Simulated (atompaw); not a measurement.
# Pseudopotential generation for neodymium: PAW (atompaw), LDA (PW92)

Aim: build the potential from the settings below, then test how well it stands in for the atom: scattering, ghost states and the plane-wave cutoff that it needs.

Program: atompaw 4.2.0.5. Reference atom: LDA (PW92), scalar-relativistic, spherical and spin-unpolarised. All values are calculated.

## 1. Settings

The settings as typed:

| Property | Result |
| --- | --- |
| element | neodymium (Nd, Z = 60) |
| type | PAW |
| frozen core | [Kr] 4d10 |
| valence charge | 14 |
| reference configuration | 4f4 5s2 5p6 5d0 6s2 6p0 |
| partial waves | 5s (bound): rc 2.70 bohr; 6s (bound): rc 3.00 bohr; 5p (bound): rc 2.85 bohr; 6p (bound, empty): rc 2.40 bohr; 5d (bound, empty): rc 3.00 bohr; 5d channel at 0.6 Ry: rc 3.00 bohr; 4f (bound): rc 1.05 bohr; 4f channel at 0.65 Ry: rc 1.05 bohr |
| local potential | bessel scheme, radius 2.45 bohr |
| core correction | smooth core density matched at 2.65 bohr |
| augmentation charge | besselshape compensation charge, radius 2.75 bohr; PAW radius 3.00 bohr; waves and projectors: custom polynom vanderbiltortho |

An earlier all-electron run gives the scale for the radii.

All-electron outer shells of the reference configuration (LDA (PW92), scalar-relativistic, ld1.x):

```csv
shell,level (eV),outermost node (bohr),outermost maximum (bohr)
4p,-225.46,0.32,0.59
4d,-116.56,0.29,0.62
5s,-40.58,0.72,1.32
5p,-22.16,0.77,1.50
6s,-3.63,1.77,3.74
5d,-2.06,0.88,2.27
4f,-1.94,–,0.67
6p,-1.28,2.13,5.04
```

## 2. The generation run

Contents of Nd.input:

```
Nd 60
LDA-PW scalarrelativistic loggrid 2001 logderivrange -5 5 251
6 6 5 4 0 0
6 1 0
5 2 0
4 3 4
0 0 0
c
c
c
c
v
v
c
c
c
v
v
c
c
v
v
3
3.00 2.75 2.45 2.65
n
n
y
0.6
n
y
0.65
n
custom polynom vanderbiltortho besselshape
bessel
2.70
3.00
2.85
2.40
3.00
3.00
1.05
1.05
PWSCFOUT
UPFDX 0.0125d0 UPFXMIN -7.d0 UPFZMESH 60.d0
END
```

Command:

```console
atompaw < Nd.input > Nd.log
```

Output in the file Nd (summary file):

```text
 Completed calculations for Nd (AE)

 Exchange-correlation type: LDA, Perdew-Wang correlation

 Radial integration grid is logarithmic 
 r0 =   1.1230283E-04 h =   6.7381698E-03   n =      2001 rmax =   8.0000000E+01

 Scalar relativistic calculation

 AEatom converged in 195 iterations
   nz     =  60.00
   delta  =       2.270069941896E-15

 All Electron Orbital energies:         
  n  l      occupancy      energy
  1  0      2.0000000E+00 -3.1869330E+03
  2  0      2.0000000E+00 -5.1554243E+02
  3  0      2.0000000E+00 -1.1180962E+02
  4  0      2.0000000E+00 -2.2200637E+01
  5  0      2.0000000E+00 -2.9824245E+00
  6  0      2.0000000E+00 -2.6716252E-01
  2  1      6.0000000E+00 -4.6107997E+02
  3  1      6.0000000E+00 -9.4633010E+01
  4  1      6.0000000E+00 -1.6570788E+01
  5  1      6.0000000E+00 -1.6290843E+00
  6  1      0.0000000E+00 -9.3903248E-02
  3  2      1.0000000E+01 -7.0745600E+01
  4  2      1.0000000E+01 -8.5672586E+00
  5  2      0.0000000E+00 -1.5114910E-01
  4  3      4.0000000E+00 -1.4263501E-01

 Total energy
   Total                    :   -19234.19563718449717

 ---
 Completed calculations for Nd (SC)

 Exchange-correlation type: LDA, Perdew-Wang correlation

 Radial integration grid is logarithmic 
 r0 =   1.1230283E-04 h =   6.7381698E-03   n =      2001 rmax =   8.0000000E+01

 Scalar relativistic calculation

 SCatom converged in   2 iterations
   nz     =  60.00
   delta  =       5.387595235517E-17

 Valence Electron Orbital energies:         
  n  l      occupancy      energy
   5  0      2.0000000E+00 -2.9824245E+00
   6  0      2.0000000E+00 -2.6716253E-01
   5  1      6.0000000E+00 -1.6290843E+00
   6  1      0.0000000E+00 -9.3903250E-02
   5  2      0.0000000E+00 -1.5114910E-01
   4  3      4.0000000E+00 -1.4263502E-01

 Total energy
   Total                    :   -19234.19563720136284
   Valence                  :     -523.13584316065976

 PAW parameters: 
       lmax =            3
         rc =    3.0056744871783279     
        irc =         1514
   rc_shape =    2.7535813409735836     
    rc_vloc =    2.4555445130833626     
    rc_core =    2.6623524826091929     
   Vloc: truncated form - Vps(r)=A.sin(qr)/r for r<rc
   Projector type: polynomial pseudization + Vanderbilt ortho.
   Bessel compensation charge shape zeroed at   2.7536E+00

 Number of basis functions     8
 No.   n  nodes  l      Energy         Cp coeff         Occ
  1    5    4    0   -0.2982424E+01 -0.3802065E+00  0.2000000E+01
  2    6    5    0   -0.2671625E+00  0.2137522E+02  0.2000000E+01
  3    5    3    1   -0.1629084E+01 -0.4979282E+01  0.6000000E+01
  4    6    4    1   -0.9390325E-01 -0.8984086E+02  0.0000000E+00
  5    5    2    2   -0.1511491E+00  0.3652699E+03  0.0000000E+00
  6  999    3    2    0.6000000E+00  0.1108809E+01  0.0000000E+00
  7    4    0    3   -0.1426350E+00 -0.3509871E+01  0.4000000E+01
  8  999    1    3    0.6500000E+00 -0.8851015E+01  0.0000000E+00

 Eigenvalues of overlap operator (in the basis of projectors):
    1        1.63132176E-02
    2        7.33083830E-01
    3        1.58823298E+00
    4        1.97825748E+00
    5        2.30220062E+01
    6        6.72799895E+01
    7        9.32659032E+01
    8        2.05270025E+02

 Orbital leakage outside PAW augmentation regions
   orb  is_core?  %out_of_sphere
   1 0    T           0.00
   2 0    T           0.00
   3 0    T           0.00
   4 0    T           0.00
   5 0    F           0.76
   6 0    F          83.02
   2 1    T           0.00
   3 1    T           0.00
   4 1    T           0.00
   5 1    F           3.75
   6 1    F          95.26
   3 2    T           0.00
   4 2    T           0.00
   5 2    F          48.32
   4 3    F           2.81

 Summary of PAW energies
   Total valence energy     :   -523.13584352033990
   Smooth energy            :     64.06683800539540
   One center               :   -587.20268152573533
   Smooth kinetic           :     56.34325781731980
   Vloc energy              :     12.37137732765496
   Smooth exch-corr         :    -10.33129765897258
   One-center xc            :   -420.09476822624367
```

Run time: 91 s. Hardware: 1 thread of Intel Xeon 6975P-C, shared host.

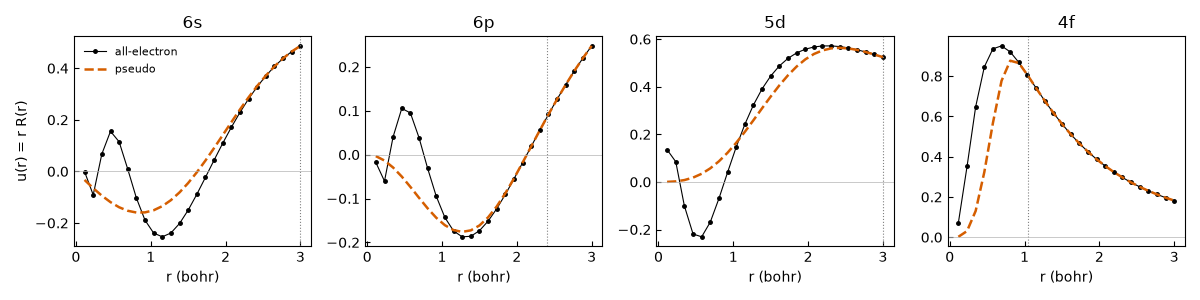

Bound waves of the atom and their pseudo partners (6s, 6p, 5d, 4f), with the matching radii dotted. The curves join 26 sampled radii, too few to resolve the innermost nodes.

## 3. Does it scatter like the atom?

Taken from the files of the generation run. The phase is arctan(r·u′/u) with u = r·R, unwrapped, with energies in Ry. A pole is an energy at which the radial function vanishes at the test radius. The pseudo phase is shifted by a multiple of π to meet the all-electron one at the reference energy. Levels narrower than the energy grid can be missing from the poles. The last column is the largest difference on the grid between −1 and +1 Ry.

```tsv
channel	radius (bohr)	reference (Ry)	poles AE	poles PS	window around the reference with phases within 0.05 rad (Ry)	largest difference near zero (rad)
s	3.01	-0.27	-2.91, 2.67	-2.91, 2.53	below 3.8	0.005
p	3.01	-0.09	-1.43, 3.90	-1.43, 3.74	the whole range	0.008
d	3.01	-0.15	0.70	0.70	the whole range	0.000
f	3.01	-0.14	-0.09, 3.34	-0.09, 3.40	below 4.8	0.000
```

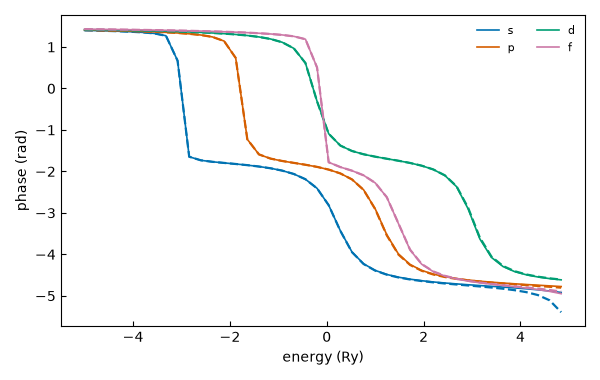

All-electron (solid) and pseudo (dashed) phases against energy.

## 4. Plane-wave convergence, by spherical Bessel functions

This step uses the generator's waves and projectors in a separate script. Basis: spherical Bessel functions vanishing at 20 bohr, q² up to the cutoff; potential fixed at the reference.

All-electron valence levels (Ry): 5s -2.9824, 6s -0.2672, 5p -1.6291, 6p -0.0939, 5d -0.1511, 4f -0.1426. The lowest levels of each channel (Ry) by cutoff; the last column sums, over occupied levels, occupation times the distance from the level at 400 Ry. A positive value at high cutoff is not a bound level.

| cutoff (Ry) | s #1 | s #2 | p #1 | p #2 | d #1 | f #1 | Σ f·Δε (mRy) |
| --- | --- | --- | --- | --- | --- | --- | --- |
| 8 | -2.9817 | -0.2670 | -1.6261 | -0.0915 | -0.1493 | 0.0917 | 956.7 |
| 15 | -2.9823 | -0.2671 | -1.6289 | -0.0938 | -0.1510 | 0.0916 | 938.3 |
| 25 | -2.9824 | -0.2672 | -1.6291 | -0.0939 | -0.1511 | 0.0916 | 937.0 |
| 40 | -2.9824 | -0.2672 | -1.6291 | -0.0939 | -0.1512 | 0.0916 | 936.7 |
| 55 | -2.9824 | -0.2672 | -1.6291 | -0.0939 | -0.1512 | 0.0914 | 936.1 |
| 80 | -2.9824 | -0.2672 | -1.6291 | -0.0939 | -0.1512 | -0.0624 | 320.6 |
| 110 | -2.9824 | -0.2672 | -1.6291 | -0.0939 | -0.1512 | -0.1355 | 28.5 |
| 160 | -2.9824 | -0.2672 | -1.6291 | -0.0939 | -0.1512 | -0.1404 | 8.9 |
| 230 | -2.9824 | -0.2672 | -1.6291 | -0.0939 | -0.1512 | -0.1422 | 1.6 |
| 260 | -2.9824 | -0.2672 | -1.6291 | -0.0939 | -0.1512 | -0.1424 | 0.8 |
| 350 | -2.9824 | -0.2672 | -1.6291 | -0.0939 | -0.1512 | -0.1426 | 0.2 |
| 400 | -2.9824 | -0.2672 | -1.6291 | -0.0939 | -0.1512 | -0.1426 | 0.0 |

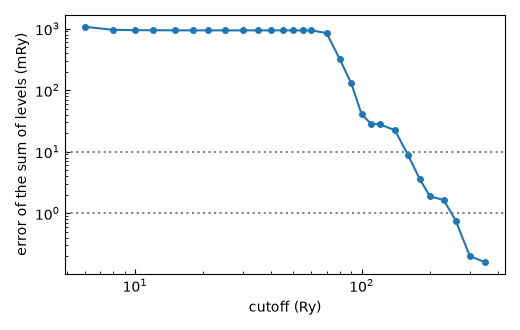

Occupation-weighted error of the valence levels against the cutoff; the dotted lines mark 10 and 1 mRy.

The sum stays within 10 mRy from 160 Ry and within 1 mRy from 260 Ry. The sum leaves out empty levels, which can need more. Ghost test: no level below the all-electron spectrum of its channel (s, p, d, f tested).

## 5. Results

```
                                                quantity                                              value
               cutoffs for 10 and 1 mRy, occupied levels                                  160 Ry and 260 Ry
                                            bound ghosts                                         none found
largest phase difference near zero energy, channels read                                          0.008 rad
         lowest eigenvalue of the overlap (Bessel basis)                                          0.725 (s)
        share of valence orbitals outside the PAW sphere  5s 1 %, 6s 83 %, 5p 4 %, 6p 95 %, 5d 48 %, 4f 3 %
                                                UPF file                                            written
```

The potential is very hard: the looser tolerance needs 160 Ry. The slowest occupied level is 4f: taken alone it needs 180 Ry to come within 1 mRy, against 10 Ry for 5p. No bound ghost shows below the valence levels. Near zero energy the phases of the channels with partial waves agree within 0.008 rad. All of this concerns the isolated atom, not yet a solid.
